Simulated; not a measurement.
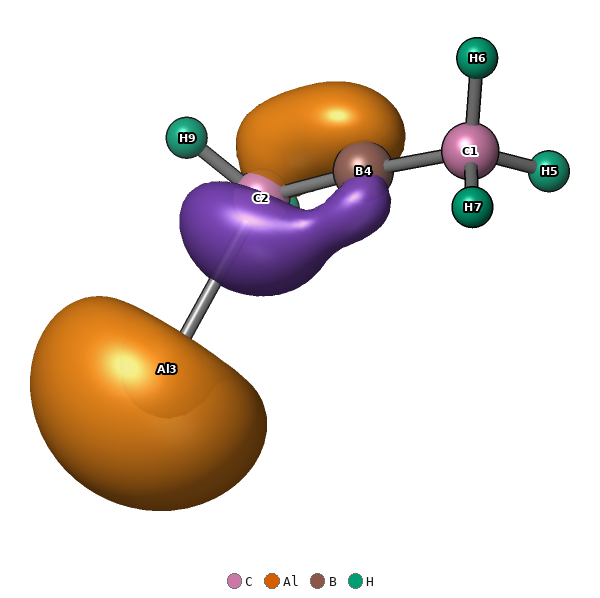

*C₂H₅AlB (charge +1). The HOMO at ±0.15 Å⁻³ᐟ² (orange and purple are the two phases), seen at an oblique angle.*

Geometry: B3LYP-D3(BJ)/def2-SVP.

Method: isolated molecule in a Gaussian basis; Kohn-Sham density functional theory, functional PBE0.

```csv
atom,x (Å),y (Å),z (Å)
C,-1.5978,-0.0891,0.9775
C,-0.4923,0.7992,-1.5841
Al,1.7332,1.1748,-1.6690
B,-1.0741,0.3547,-0.3551
H,-2.0560,0.7848,1.4820
H,-2.3937,-0.8459,0.8557
H,-0.8088,-0.4917,1.6359
H,-0.8386,1.7978,-1.9095
H,-0.5603,0.0604,-2.4043
```

> Describe this orbital and give its energy.

It lies mainly on Al3 (about 65 %), C2 (about 20 %) and B4 (about 10 %). Its energy is −11.24 eV.

Cost: the run behind this (9 atoms in its input) needed 9 s (wall time) on 2 threads of Intel Xeon at 2.5 GHz (Skylake/Cascade Lake). The host was shared with other jobs. The program was a development build.
